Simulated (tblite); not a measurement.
**CH4NSi: frequency calculation**

CH4NSi, multiplicity 2, computed with GFN2-xTB harmonic vibrations, gas phase (tblite 0.8.0).

It belongs to a series of runs on one base structure; here: X = H replaced by CH=NH.

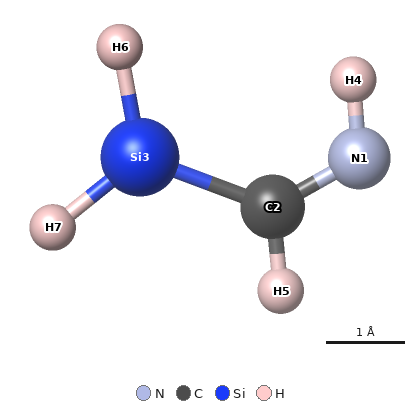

**Figure 1.** The structure (ball-and-stick view, seen on its broad side; atoms are numbered from 1 in the order of the input).

**The input**
```
{"job": {"kind": "ir", "xc": "GFN2-xTB", "basis": "xTB"}, "charge": 0, "multiplicity": 2}
N     -1.684150     0.379051    -0.190895
C     -0.681772    -0.418619    -0.088981
Si     1.107284    -0.047624     0.124022
H     -1.446597     1.369526    -0.147209
H     -0.955973    -1.473467    -0.140693
H      1.591086     1.318529     0.197123
H      2.073456    -1.122491     0.219554
```

The first line tells a small driver script what to run in tblite; the rest is the geometry in Å.

Run on 1 CPU thread, shared host.

Run as:
```bash
OMP_NUM_THREADS=1 python <driver script> task.json out
```

**The program's output**
```
mode    cm-1     km/mol
  1     216.8      0.07
  2     274.6     12.32
  3     284.1      0.52
  4     502.3     49.36
  5     581.1     25.81
  6     730.2    125.42
  7     806.4     29.51
  8    1002.2     26.74
  9    1161.0    118.41
 10    1351.0     48.79
 11    1513.4    396.96
 12    2372.3    142.72
 13    2396.3    388.29
 14    2934.7     50.13
 15    3300.8     31.96
```

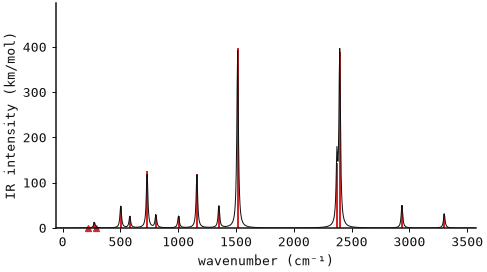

**Figure 2.** Harmonic infrared spectrum, unscaled: sticks (degenerate modes added up, dark ones marked on the axis) with a Lorentzian envelope of 16 cm⁻¹ full width, scaled to the tallest stick. 15 modes from 217 to 3301 cm⁻¹, none imaginary. The strongest line is at 1513 cm⁻¹ (397 km/mol). All modes, in cm⁻¹ (km/mol): 217 (0.1), 275 (12.3), 284 (0.5), 502 (49), 581 (26), 730 (125), 806 (30), 1002 (27), 1161 (118), 1351 (49), 1513 (397), 2372 (143), 2396 (388), 2935 (50), 3301 (32).

**Key numbers**

| quantity | value |
| --- | --- |
| outcome | converged |
| total energy | −237.4288 eV |
| zero-point energy | 27.7730 kcal/mol |
| peak memory | 0.18 GiB |

The GFN2-xTB harmonic vibrations run behind this (7 atoms in its input) took 0.06 s of wall time on one thread of Arm Neoverse V2. The machine was shared, so the time is rough.
